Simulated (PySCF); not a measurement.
# C₈H₁₀O (SMILES COC1C=CC=CC=C1): what the fields show

```json
{"atom": "C", "x (Å)": "-2.9482", "y (Å)": "-0.1821", "z (Å)": "0.3132"}
{"atom": "O", "x (Å)": "-1.9331", "y (Å)": "-0.4313", "z (Å)": "-0.6209"}
{"atom": "C", "x (Å)": "-0.6230", "y (Å)": "-0.1291", "z (Å)": "-0.1748"}
{"atom": "C", "x (Å)": "0.0510", "y (Å)": "0.8581", "z (Å)": "-1.0820"}
{"atom": "C", "x (Å)": "1.2112", "y (Å)": "1.4378", "z (Å)": "-0.7533"}
{"atom": "C", "x (Å)": "2.0199", "y (Å)": "1.0741", "z (Å)": "0.3752"}
{"atom": "C", "x (Å)": "2.1478", "y (Å)": "-0.1839", "z (Å)": "0.8525"}
{"atom": "C", "x (Å)": "1.4929", "y (Å)": "-1.3347", "z (Å)": "0.2986"}
{"atom": "C", "x (Å)": "0.2733", "y (Å)": "-1.3302", "z (Å)": "-0.2517"}
{"atom": "H", "x (Å)": "-2.9904", "y (Å)": "0.8782", "z (Å)": "0.5924"}
{"atom": "H", "x (Å)": "-2.8190", "y (Å)": "-0.7831", "z (Å)": "1.2220"}
{"atom": "H", "x (Å)": "-3.8827", "y (Å)": "-0.4620", "z (Å)": "-0.1708"}
{"atom": "H", "x (Å)": "-0.6358", "y (Å)": "0.2603", "z (Å)": "0.8548"}
{"atom": "H", "x (Å)": "-0.4621", "y (Å)": "1.0810", "z (Å)": "-2.0050"}
{"atom": "H", "x (Å)": "1.6042", "y (Å)": "2.2242", "z (Å)": "-1.3847"}
{"atom": "H", "x (Å)": "2.6693", "y (Å)": "1.8453", "z (Å)": "0.7702"}
{"atom": "H", "x (Å)": "2.8949", "y (Å)": "-0.3750", "z (Å)": "1.6125"}
{"atom": "H", "x (Å)": "2.0594", "y (Å)": "-2.2568", "z (Å)": "0.3154"}
{"atom": "H", "x (Å)": "-0.1298", "y (Å)": "-2.1906", "z (Å)": "-0.7637"}
```

Geometry: GFN2-xTB.

The calculation used PBE0/pcSseg-1, SCF density, gas phase, non-relativistic in PySCF 2.14.0.

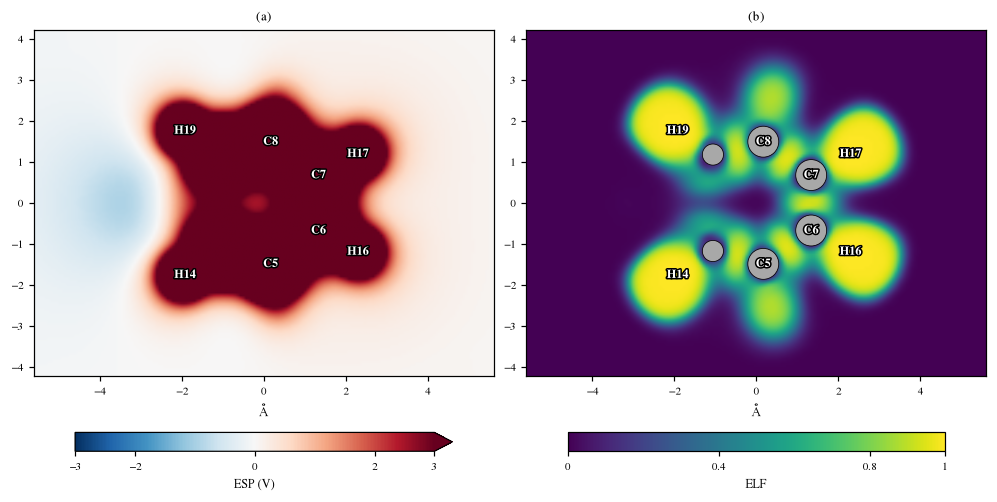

Figure 1. (a) molecular electrostatic potential; (b) electron localisation function on the plane of atoms C6, C7 and H17. Grey discs cover the atomic cores in the ELF map.

> Read the bonding off the picture.

- The section cuts through C and H sites.
- C–C (1.35 Å): the ELF peaks at about 0.95 between the atoms; a covalent bond.
- C–H (1.08 Å): the ELF climbs to about 1 towards the hydrogen, as it does in any bond to H; an ordinary covalent bond to hydrogen.
- C–C (1.44 Å): the ELF peaks at about 0.95 between the atoms: a covalent bond.
- In this plane, outside the dense part of the molecule, the potential is most negative (−0.9 V) near O2, which lies off the plane.

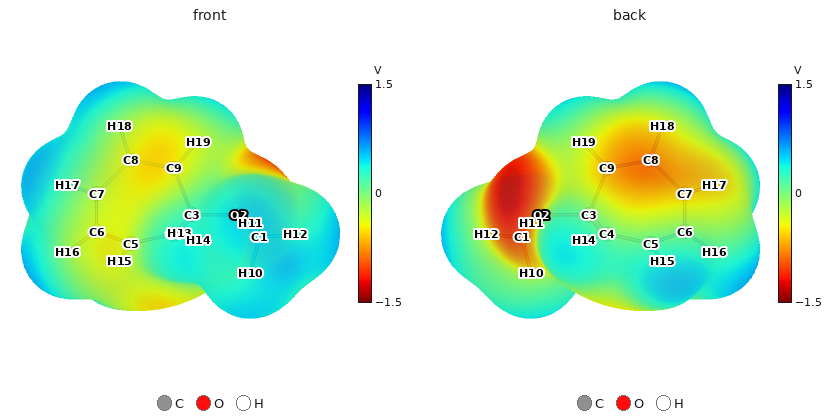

Figure 2. The electrostatic potential painted on the density surface at 0.001 e/bohr³, seen from the front and from behind; red is negative and blue positive.

> Describe the electrostatic potential map.

The most negative region (about −1.3 V) lies over O2, the most positive (about +0.6 V) over the C and H atoms. O2 is a likely acceptor of a hydrogen bond.

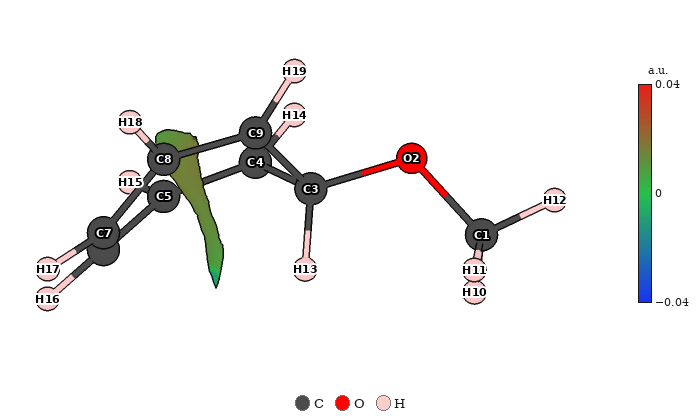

Figure 3. Non-covalent interaction (NCI) plot: the surface where the reduced density gradient is 0.5, for densities under 0.05 a.u., coloured by sign(λ₂)ρ; seen from one side.

> Which non-covalent interactions does the plot reveal?

Between C3 and H13 on one side and C7 and C6 on the other: a weak contact (green).

Timing: the PBE0/pcSseg-1 NMR shielding run behind this (19 atoms in its input) needed 35 s of wall time on one thread of Arm Neoverse V2, with a peak memory of 0.97 GiB. The host was shared with other jobs.
